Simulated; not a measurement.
# CH9NOSi2: molecular dynamics, part 2 of 3

Purpose: to follow the molecule's vibrations and see whether its bonds hold. The start is relaxed first. Runs: 166 steps of 1 fs at constant energy (fourth-order Milne integrator), with velocities drawn for 500 K; 166 steps of 0.25 fs at constant energy, with velocities drawn for 700 K; 166 steps of 0.5 fs under a Langevin thermostat at 300 K. SMILES of the start: CO[SiH2][SiH2]N.

RHF/6-31G. The steps go on from the part before.

## 7. Positions and forces

Positions (Å) and forces (eV/Å):

```xyz
14
time_fs=24.0 T=234 dE=0.4130
C    -0.822    2.195    0.490   -1.016   -1.138   -0.034
O     0.170    1.463    1.238   -0.117    0.183   -1.112
Si    1.319    0.295    0.718   -1.090   -0.616   -1.024
Si    0.311   -1.882   -0.104    1.051    1.542   -1.288
N    -0.760   -1.600   -1.503   -0.069    0.033    0.213
H    -1.319    2.729    1.273   -0.239    0.772   -0.302
H    -0.499    2.820   -0.354    0.660   -0.099    0.933
H    -1.575    1.524    0.028    0.613    0.088    0.519
H     2.194    0.101    1.840    0.596   -0.298    0.878
H     2.119    0.908   -0.378    0.081   -0.034   -0.261
H     1.469   -2.756   -0.501    0.053    0.115    0.103
H    -0.416   -2.600    0.876   -0.906   -0.653    1.211
H    -1.655   -2.019   -1.658    0.310   -0.021    0.314
H    -0.468   -1.046   -2.271    0.073    0.125   -0.151
14
time_fs=47.0 T=274 dE=0.3504
C    -0.787    2.269    0.508    0.345   -0.246   -0.725
O     0.159    1.478    1.219   -0.675    0.055    0.219
Si    1.238    0.243    0.739   -0.666   -0.451   -0.770
Si    0.389   -1.850   -0.162    1.197    1.577   -0.685
N    -0.795   -1.633   -1.440   -1.344   -0.480   -0.741
H    -1.384    2.900    1.154    0.741    0.096    0.205
H    -0.256    2.794   -0.269    0.067    0.928    0.230
H    -1.487    1.693   -0.051   -0.557   -0.998   -0.041
H     2.013   -0.039    1.922    0.567   -0.172    0.753
H     2.127    0.733   -0.344    0.246    0.335   -0.166
H     1.664   -2.567   -0.559   -0.295    0.030   -0.029
H    -0.284   -2.607    0.819   -0.775   -1.023    1.242
H    -1.685   -2.114   -1.364    0.803    0.396   -0.012
H    -0.711   -1.188   -2.333    0.345   -0.047    0.520
14
time_fs=71.0 T=299 dE=0.3124
C    -0.714    2.319    0.484   -0.390    0.559   -1.056
O     0.106    1.414    1.173   -0.666   -0.050    0.903
Si    1.173    0.182    0.743    1.064    1.034    0.673
Si    0.449   -1.748   -0.183   -0.466   -1.736   -0.466
N    -0.844   -1.709   -1.371   -1.360   -0.036   -0.747
H    -1.262    2.993    1.161    0.855   -0.473   -0.202
H    -0.088    2.880   -0.230   -0.537    0.105    0.504
H    -1.475    1.803   -0.104    0.154   -0.062    0.119
H     1.898   -0.248    1.982   -0.116    0.137   -0.062
H     2.160    0.834   -0.148    0.340    0.055   -0.324
H     1.688   -2.402   -0.759   -0.101    0.177    0.094
H    -0.014   -2.656    0.907   -0.076    0.009    0.041
H    -1.751   -2.160   -1.289    1.110    0.309    0.304
H    -0.767   -1.261   -2.261    0.190   -0.029    0.217
14
time_fs=95.0 T=241 dE=0.4021
C    -0.653    2.384    0.416   -1.082   -0.531    1.228
O    -0.058    1.338    1.201    1.335   -0.128   -1.025
Si    1.257    0.261    0.788   -0.879   -0.821    1.058
Si    0.444   -1.818   -0.241    0.665    0.120    0.988
N    -0.915   -1.735   -1.351   -1.523   -0.728   -0.349
H    -1.068    3.018    1.171   -0.486    0.475    0.005
H    -0.006    3.001   -0.173    0.730   -0.286   -0.408
H    -1.462    1.963   -0.175    0.264    0.200   -0.157
H     1.836   -0.170    2.159   -0.190    0.356   -0.885
H     2.329    0.908   -0.033   -0.123    0.179    0.018
H     1.693   -2.296   -0.951   -0.244   -0.213    0.118
H     0.102   -2.796    0.940    0.153    0.721   -1.070
H    -1.777   -2.257   -1.198    1.009    0.568    0.114
H    -0.920   -1.337   -2.268    0.369    0.088    0.364
14
time_fs=119.0 T=208 dE=0.4527
C    -0.604    2.396    0.420    0.330    0.428    0.075
O    -0.111    1.280    1.122    0.069   -0.474    0.325
Si    1.230    0.271    0.852    0.513   -0.207   -0.219
Si    0.497   -1.812   -0.298   -0.409   -1.145    1.609
N    -0.948   -1.770   -1.294   -1.537    0.274   -0.627
H    -0.966    3.085    1.147   -0.838    0.159    0.368
H     0.196    2.970   -0.054   -0.166   -0.581   -0.574
H    -1.386    2.067   -0.262    0.291    0.465   -0.023
H     1.955    0.054    2.187   -0.478   -0.143   -0.665
H     2.166    1.124    0.005   -0.100   -0.414    0.053
H     1.605   -2.477   -1.052    0.209    0.287    0.051
H     0.035   -2.879    0.795    0.629    1.097   -0.750
H    -1.827   -2.203   -1.020    1.159    0.385   -0.007
H    -1.060   -1.288   -2.167    0.328   -0.130    0.385
14
time_fs=142.0 T=236 dE=0.4090
C    -0.585    2.423    0.434    1.783    0.928    0.021
O    -0.191    1.226    1.083   -0.089   -0.461    0.660
Si    1.179    0.203    0.802   -0.102    0.742   -0.386
Si    0.546   -1.788   -0.275   -0.426   -0.514    1.005
N    -0.947   -1.700   -1.228   -1.456   -0.211   -0.139
H    -0.963    3.217    1.099   -0.130   -1.132    0.037
H     0.361    2.842    0.048   -0.912    0.180   -0.573
H    -1.293    2.203   -0.346   -0.074    0.166   -0.154
H     1.854   -0.128    2.095   -0.052    0.174   -0.041
H     2.156    0.973   -0.099   -0.299   -0.136    0.447
H     1.753   -2.225   -1.037   -0.116   -0.199   -0.175
H     0.321   -2.766    0.921    0.012    0.426   -1.040
H    -1.834   -2.077   -0.873    1.402    0.427   -0.390
H    -1.095   -1.187   -2.088    0.458   -0.390    0.727
14
time_fs=166.0 T=247 dE=0.3926
C    -0.508    2.442    0.421   -1.189   -0.710    1.653
O    -0.215    1.177    1.041   -0.501    1.063   -0.603
Si    1.114    0.201    0.756    1.341   -0.053   -0.161
Si    0.565   -1.807   -0.240    0.747   -0.350   -0.517
N    -0.901   -1.626   -1.122   -2.399   -0.015   -1.329
H    -0.970    3.003    1.222   -0.042    0.374   -0.379
H     0.343    2.954    0.060    0.985    0.313   -0.274
H    -1.206    2.293   -0.371   -0.372   -0.022   -0.455
H     1.704   -0.092    2.042    0.557   -0.108    0.955
H     2.151    1.008   -0.024   -0.363   -0.250    0.074
H     1.635   -2.161   -1.221    0.257   -0.080    0.057
H     0.411   -2.944    0.682   -0.024   -0.169    0.418
H    -1.788   -2.036   -0.837    1.010    0.513   -0.340
H    -0.958   -1.132   -2.007   -0.008   -0.507    0.899
```

On run 1: The temperature starts at 500 K and averages 237 K in the second half, where it ranges from 112 to 345 K; a mean near half the start is what vibrations about a minimum give, since they share energy equally between motion and strain. The total energy strays from its start by at most 0.06 meV/atom, 0.2 % of the mean kinetic energy, so a step of 1 fs is short enough over this time. The bonding pattern survives the run.

## 8. Run 2

166 steps of 0.25 fs at constant energy, with velocities drawn for 700 K, starting from the last frame of an earlier run, with new velocities. H is given a mass of 3.016 u.

input.yaml reads:

```yaml
crystal:
  periodic: [false, false, false]
  atoms:
    - { symbol: C, position_ang: [-0.508104, 2.442336, 0.42073] }
    - { symbol: O, position_ang: [-0.215223, 1.177367, 1.040755] }
    - { symbol: Si, position_ang: [1.113578, 0.201014, 0.756078] }
    - { symbol: Si, position_ang: [0.565326, -1.807073, -0.239747] }
    - { symbol: "N", position_ang: [-0.901186, -1.62565, -1.122061] }
    - { symbol: H, position_ang: [-0.969768, 3.003135, 1.221832] }
    - { symbol: H, position_ang: [0.342705, 2.954375, 0.060438] }
    - { symbol: H, position_ang: [-1.206543, 2.293522, -0.370749] }
    - { symbol: H, position_ang: [1.703701, -0.091568, 2.042217] }
    - { symbol: H, position_ang: [2.150473, 1.00844, -0.02347] }
    - { symbol: H, position_ang: [1.635212, -2.160639, -1.221436] }
    - { symbol: H, position_ang: [0.411425, -2.944046, 0.68159] }
    - { symbol: H, position_ang: [-1.787829, -2.035555, -0.83737] }
    - { symbol: H, position_ang: [-0.957623, -1.132065, -2.006756] }
basis:
  gaussian: { orbitals: "6-31G" }
hamiltonian:
  xc: hf
md:
  timestep: 0.25
  n_steps: 166
  ensemble: nve
  temperature: 700.0
  initial_velocities: maxwell_boltzmann
  seed: 886176
  masses: [{ species: H, mass: 3.016 }]
```

On the command line:

```bash
dft run input.yaml --threads 1 --pin off --max-ram 2048MiB --backend cpu --events-out ev --progress --plain --runs-dir out
```

The program printed, shortened:

```text
Warning: RAYON_NUM_THREADS=1 ignored (pool sized by the plan → 1); use --threads N
[...]
Functional definition: HF
[...]
976 factors; integrals over basis functions are off by at most 1.6e-4 eV
[...]
mean field -20411.43912508 eV, -750.1065524762 hartree, gradient 3.1e-5 eV, S^2 0.000000; 0 other end points of the search recorded, 0 dependent functions left out
[...]
reference -20411.43912508 eV, -750.1065524762 hartree; 29, 29 occupied and 42, 42 virtual orbitals, 976 factors
[...]
md step    60: t =    15.00 fs  T =   553.8 K  F+E_penalty+E_count = -20411.21210802 eV  E_kin = 0.858994 eV  conserved = -20410.35311409 eV  (58 SCF iters)
[...]
md step    80: t =    20.00 fs  T =   486.6 K  F+E_penalty+E_count = -20411.10751808 eV  E_kin = 0.754725 eV  conserved = -20410.35279328 eV  (37 SCF iters)
md step    81: t =    20.25 fs  T =   485.3 K  F+E_penalty+E_count = -20411.10554687 eV  E_kin = 0.752750 eV  conserved = -20410.35279680 eV  (37 SCF iters)
```

## 9. More of the same log: dynamics from the last frame of an earlier run

Output, continued, shortened:

```text
md step    82: t =    20.50 fs  T =   485.6 K  F+E_penalty+E_count = -20411.10600086 eV  E_kin = 0.753194 eV  conserved = -20410.35280678 eV  (37 SCF iters)
[...]
md step   103: t =    25.75 fs  T =   567.0 K  F+E_penalty+E_count = -20411.23257356 eV  E_kin = 0.879524 eV  conserved = -20410.35304973 eV  (37 SCF iters)
[...]
Atom 10 at     1.762834    -2.200057    -1.258147 Å, force    -0.757814     0.006771     0.155862 eV/Å
Atom 11 at     0.449689    -2.874242     0.741402 Å, force    -0.011878    -0.117077    -0.408514 eV/Å
Atom 12 at    -1.845171    -2.109126    -0.745724 Å, force    -0.081293     0.169159    -0.355459 eV/Å
Atom 13 at    -1.072329    -1.221402    -1.996863 Å, force    -0.782166     0.113297    -0.353854 eV/Å
Dipole moment:     0.068383     0.171860    -0.259125 e Å
```

It took 3.9 min on 1 thread of Intel Xeon 6975P-C (Granite Rapids), shared host; peak memory 0.15 GiB.

## 10. The trajectory

One step in 9; energies are changes from step 0:

```
time (fs)  T (K)  potential energy change (meV/atom)  total energy change (meV/atom)
      0.0    700                                 0.0                            0.00
      2.2    460                                26.7                            0.04
      4.5    357                                38.0                            0.03
      6.8    324                                41.6                            0.02
      9.0    217                                53.6                            0.05
     11.2    278                                46.8                            0.04
     13.5    465                                26.1                            0.02
     15.8    574                                13.9                            0.02
     18.0    541                                17.6                            0.03
     20.2    485                                23.8                            0.04
     22.5    524                                19.5                            0.03
     24.8    566                                14.8                            0.02
     27.0    540                                17.8                            0.02
     29.2    433                                29.6                            0.04
     31.5    382                                35.3                            0.04
     33.8    421                                31.0                            0.03
     36.0    421                                31.0                            0.03
     38.2    409                                32.3                            0.04
     40.5    477                                24.7                            0.02
     41.5    498                                22.4                            0.02
```

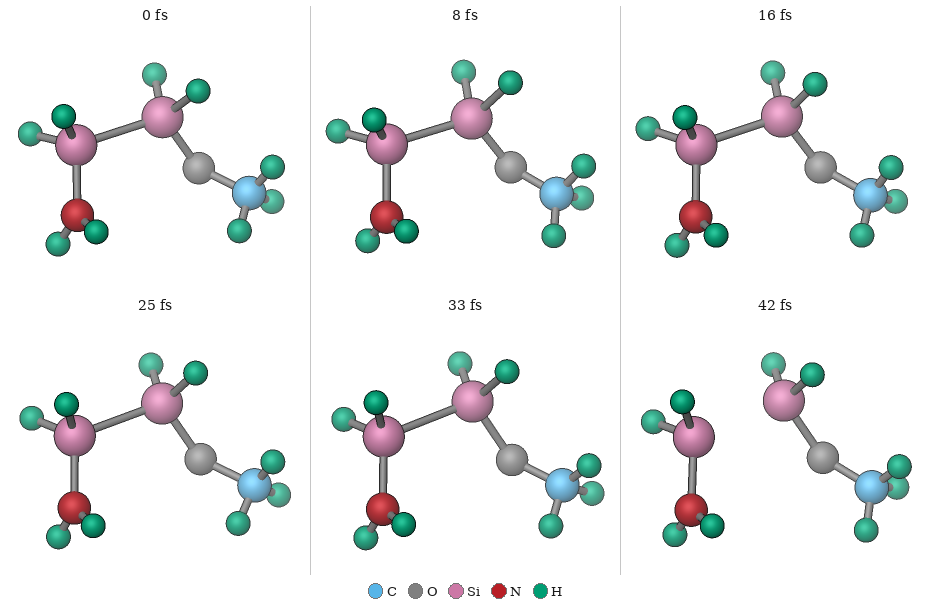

Six frames of the run, seen from a chosen angle. Sticks join atoms within a bonding distance in each frame.

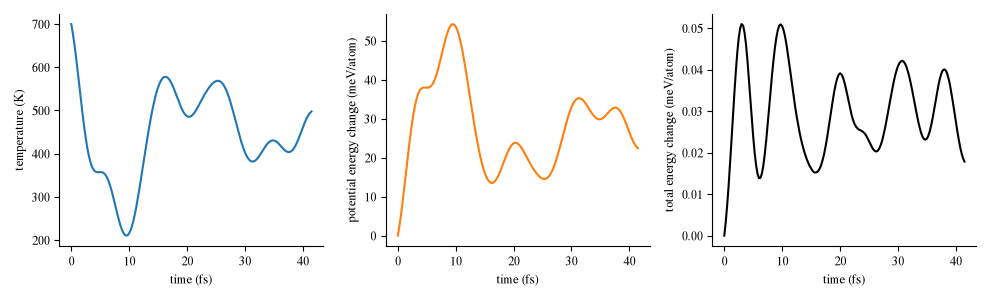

Time series of the run, each on its own scale.

## 11. Snapshots as a file

Positions (Å) and forces (eV/Å):

```xyz
14
time_fs=6.0 T=349 dE=0.5445
C    -0.531    2.391    0.408    0.248    2.403    1.554
O    -0.187    1.213    1.027   -0.678   -1.153   -0.286
Si    1.083    0.186    0.742    3.701    0.911    1.016
Si    0.574   -1.795   -0.218   -0.938   -0.791   -1.501
N    -0.923   -1.635   -1.152    0.421   -0.289    0.925
H    -0.885    2.979    1.211   -1.083    0.819    0.536
H     0.319    2.966    0.116    0.862   -0.059   -0.925
H    -1.256    2.394   -0.354   -0.655   -0.848   -0.912
H     1.745   -0.109    2.067   -0.258    0.023   -0.040
H     2.304    1.056    0.066   -1.565   -1.011    0.277
H     1.554   -2.143   -1.228    1.076   -0.126   -0.438
H     0.469   -2.982    0.647   -0.123   -0.024    0.544
H    -1.743   -2.057   -0.791   -0.472    0.255   -0.572
H    -0.942   -1.123   -1.997   -0.535   -0.109   -0.177
14
time_fs=11.8 T=317 dE=0.5942
C    -0.551    2.403    0.436   -0.028    3.795   -1.913
O    -0.173    1.228    1.008   -0.793   -1.526    0.100
Si    1.094    0.182    0.740    3.147    0.799    2.000
Si    0.574   -1.794   -0.214   -0.720   -1.548   -2.118
N    -0.937   -1.649   -1.165    1.369   -0.179    1.219
H    -0.903    3.031    1.238   -0.607    0.114   -0.094
H     0.383    2.974    0.079   -1.571   -0.935   -0.081
H    -1.363    2.404   -0.423    1.983   -0.627    1.954
H     1.762   -0.124    2.095   -0.605    0.034   -0.393
H     2.297    1.002    0.175   -0.971   -0.520   -0.338
H     1.577   -2.137   -1.268    0.446    0.093    0.196
H     0.512   -3.018    0.667   -0.150    0.545    0.096
H    -1.747   -2.054   -0.799   -1.109   -0.110   -0.218
H    -0.977   -1.127   -1.998   -0.393    0.066   -0.413
14
time_fs=17.8 T=550 dE=0.2336
C    -0.571    2.503    0.429    0.413   -1.344    1.951
O    -0.177    1.217    0.989   -1.111    0.838   -0.220
Si    1.139    0.185    0.762   -0.840   -0.730    2.134
Si    0.566   -1.809   -0.234    0.512   -0.939   -1.599
N    -0.932   -1.669   -1.155   -2.269   -0.108   -0.500
H    -0.985    3.102    1.256    0.418   -0.296   -0.734
H     0.315    2.909    0.020    0.497    1.111   -0.429
H    -1.298    2.349   -0.322   -0.682   -0.075   -0.618
H     1.721   -0.139    2.092   -0.145   -0.147    0.393
H     2.208    0.904    0.241    1.742    1.263   -1.609
H     1.650   -2.122   -1.291   -0.305    0.092    0.617
H     0.540   -3.000    0.701   -0.197    0.472   -0.143
H    -1.835   -2.051   -0.838    1.511    0.560   -0.384
H    -1.049   -1.138   -2.021    0.457   -0.697    1.140
14
time_fs=23.8 T=552 dE=0.2297
C    -0.577    2.575    0.461    0.889   -3.818   -0.999
O    -0.201    1.220    0.967    0.197    1.068    0.287
Si    1.179    0.183    0.807   -1.284    0.404    0.013
Si    0.563   -1.836   -0.274    0.326    0.487   -0.624
N    -0.962   -1.691   -1.149    1.496   -0.142    0.314
H    -1.032    3.154    1.215    0.245    0.581    0.744
H     0.277    2.945   -0.077    0.109    0.981    0.449
H    -1.290    2.280   -0.270   -0.869    0.630   -0.562
H     1.663   -0.168    2.131    0.311   -0.077    0.852
H     2.268    0.918    0.151    0.404    0.297   -0.441
H     1.695   -2.100   -1.252   -0.319   -0.161    0.154
H     0.545   -2.934    0.722   -0.209   -0.155    0.023
H    -1.825   -2.014   -0.898   -1.795   -1.168    1.343
H    -1.079   -1.196   -1.968    0.499    1.071   -1.554
14
time_fs=29.8 T=412 dE=0.4474
C    -0.565    2.553    0.475   -1.263   -0.334   -2.573
O    -0.221    1.243    0.950    1.642    0.042    0.665
Si    1.203    0.184    0.854   -0.378    1.125   -1.078
Si    0.564   -1.857   -0.321   -0.174    1.187    1.083
N    -0.981   -1.716   -1.144   -1.597    0.079   -1.214
H    -1.035    3.239    1.221    1.003   -1.074   -0.378
H     0.253    3.080   -0.124   -1.003   -0.838    1.354
H    -1.374    2.279   -0.280    0.994    1.159    0.950
H     1.633   -0.201    2.251    0.111    0.418   -0.289
H     2.380    0.970    0.011   -1.282   -0.806    1.196
H     1.710   -2.095   -1.198    0.243   -0.392   -0.612
H     0.527   -2.881    0.744   -0.153   -0.380   -0.007
H    -1.907   -2.060   -0.849    1.765    0.423   -0.143
H    -1.053   -1.183   -2.012    0.092   -0.608    1.047
14
time_fs=35.5 T=427 dE=0.4235
C    -0.579    2.517    0.429   -0.458    1.795    1.587
O    -0.209    1.267    0.947    1.825   -0.905    0.301
Si    1.221    0.198    0.887   -0.720    0.660   -1.099
Si    0.562   -1.864   -0.354   -0.355    1.018    1.712
N    -1.019   -1.740   -1.160    1.956   -0.016   -0.009
H    -0.949    3.225    1.206    0.200   -1.146   -0.012
H     0.150    3.140   -0.049    1.049   -0.595   -0.532
H    -1.384    2.385   -0.222   -1.079   -0.292   -1.163
H     1.617   -0.191    2.340   -0.030    0.599   -1.008
H     2.366    0.944   -0.009   -1.066   -0.650    1.366
H     1.742   -2.130   -1.203   -0.056   -0.318   -0.497
H     0.493   -2.867    0.761   -0.071   -0.175   -0.365
H    -1.866   -2.084   -0.798   -0.401   -0.048   -0.004
H    -1.022   -1.205   -1.991   -0.795    0.070   -0.276
14
time_fs=41.5 T=498 dE=0.3141
C    -0.609    2.516    0.409    0.379   -0.192   -0.065
O    -0.161    1.276    0.949    0.370   -0.304   -0.497
Si    1.229    0.219    0.909   -2.316   -0.869   -0.575
Si    0.558   -1.859   -0.369    0.558    0.693    1.346
N    -1.019   -1.766   -1.177    1.363   -0.211    0.441
H    -0.848    3.112    1.217   -1.234    0.922    1.902
H     0.145    3.138   -0.021    0.953   -0.425   -1.103
H    -1.474    2.476   -0.251    0.402   -0.711    0.090
H     1.601   -0.119    2.333    0.106    0.264   -0.402
H     2.250    0.855    0.108    1.052    0.660   -0.176
H     1.763   -2.200   -1.258   -0.758    0.007    0.156
H     0.450   -2.874    0.741   -0.012   -0.117   -0.408
H    -1.845   -2.109   -0.746   -0.081    0.169   -0.355
H    -1.072   -1.221   -1.997   -0.782    0.113   -0.354
```

On run 2: The temperature starts at 700 K and averages 464 K in the second half, where it ranges from 382 to 569 K. The total energy strays from its start by at most 0.05 meV/atom, 0.1 % of the mean kinetic energy, so a step of 0.25 fs is short enough over this time. No bond forms or breaks.

## 12. Run 3

166 steps of 0.5 fs under a Langevin thermostat at 300 K, from the relaxed start.

input.yaml reads:

```yaml
crystal:
  periodic: [false, false, false]
  atoms:
    - { symbol: C, position_ang: [-0.87947, 2.066938, 0.534663] }
    - { symbol: O, position_ang: [0.179649, 1.388899, 1.196521] }
    - { symbol: Si, position_ang: [1.324596, 0.248226, 0.635639] }
    - { symbol: Si, position_ang: [0.282204, -1.776948, -0.038868] }
    - { symbol: "N", position_ang: [-0.662095, -1.507022, -1.510852] }
    - { symbol: H, position_ang: [-1.370067, 2.692844, 1.262941] }
    - { symbol: H, position_ang: [-0.500229, 2.690166, -0.268412] }
    - { symbol: H, position_ang: [-1.598302, 1.36606, 0.12534] }
    - { symbol: H, position_ang: [2.258611, 0.01073, 1.768018] }
    - { symbol: H, position_ang: [2.090546, 0.831272, -0.516195] }
    - { symbol: H, position_ang: [1.355432, -2.815281, -0.195376] }
    - { symbol: H, position_ang: [-0.653329, -2.269715, 1.014892] }
    - { symbol: H, position_ang: [-1.476838, -2.035381, -1.724466] }
    - { symbol: H, position_ang: [-0.363505, -0.920186, -2.255044] }
basis:
  gaussian: { orbitals: "6-31G" }
hamiltonian:
  xc: hf
md:
  timestep: 0.5
  n_steps: 166
  ensemble: nvt_langevin
  temperature: 300.0
  initial_velocities: maxwell_boltzmann
  seed: 915263
  friction: 0.02
```

On the command line:

```bash
dft run input.yaml --threads 1 --pin off --max-ram 2048MiB --backend cpu --events-out ev --progress --plain --runs-dir out
```

The program printed, shortened:

```text
Warning: RAYON_NUM_THREADS=1 ignored (pool sized by the plan → 1); use --threads N
[...]
[... 1 set-up line as earlier in the session ...]
[...]
973 factors; integrals over basis functions are off by at most 1.6e-4 eV
[...]
mean field -20411.83172223 eV, -750.1209801555 hartree, gradient 1.8e-5 eV, S^2 0.000000; 0 other end points of the search recorded, 0 dependent functions left out
[...]
reference -20411.83172223 eV, -750.1209801555 hartree; 29, 29 occupied and 42, 42 virtual orbitals, 973 factors
[...]
md step    40: t =    20.00 fs  T =   200.2 K  F+E_penalty+E_count = -20411.53798807 eV  E_kin = 0.362338 eV  (37 SCF iters)
[...]
md step    60: t =    30.00 fs  T =   209.8 K  F+E_penalty+E_count = -20411.48019102 eV  E_kin = 0.379654 eV  (37 SCF iters)
[...]
md step    80: t =    40.00 fs  T =   306.7 K  F+E_penalty+E_count = -20411.61060732 eV  E_kin = 0.555087 eV  (58 SCF iters)
md step    81: t =    40.50 fs  T =   292.7 K  F+E_penalty+E_count = -20411.58823295 eV  E_kin = 0.529711 eV  (37 SCF iters)
```

## 13. The output, continued: dynamics from the start

Output, continued, shortened:

```text
md step    82: t =    41.00 fs  T =   277.4 K  F+E_penalty+E_count = -20411.56037838 eV  E_kin = 0.501956 eV  (37 SCF iters)
[...]
md step   103: t =    51.50 fs  T =   204.2 K  F+E_penalty+E_count = -20411.49157018 eV  E_kin = 0.369490 eV  (36 SCF iters)
[...]
md step   124: t =    62.00 fs  T =   216.5 K  F+E_penalty+E_count = -20411.50854351 eV  E_kin = 0.391828 eV  (37 SCF iters)
[...]
Atom 10 at     1.614872    -2.510567    -0.481742 Å, force     0.211346    -0.300243     0.064014 eV/Å
Atom 11 at    -0.467449    -2.404328     0.761090 Å, force    -0.034940    -0.059948     0.157775 eV/Å
Atom 12 at    -1.455116    -2.148530    -1.728579 Å, force    -0.088303     0.178821    -0.560861 eV/Å
Atom 13 at    -0.318517    -1.183424    -2.590553 Å, force    -0.468105    -0.387116     0.526417 eV/Å
Dipole moment:    -0.192117    -0.110183    -0.399791 e Å
```

Run time: 3.9 min. Hardware: 1 thread of Intel Xeon 6975P-C (Granite Rapids), shared host; peak memory 0.16 GiB.

(Part 2 of 3 ends here.)
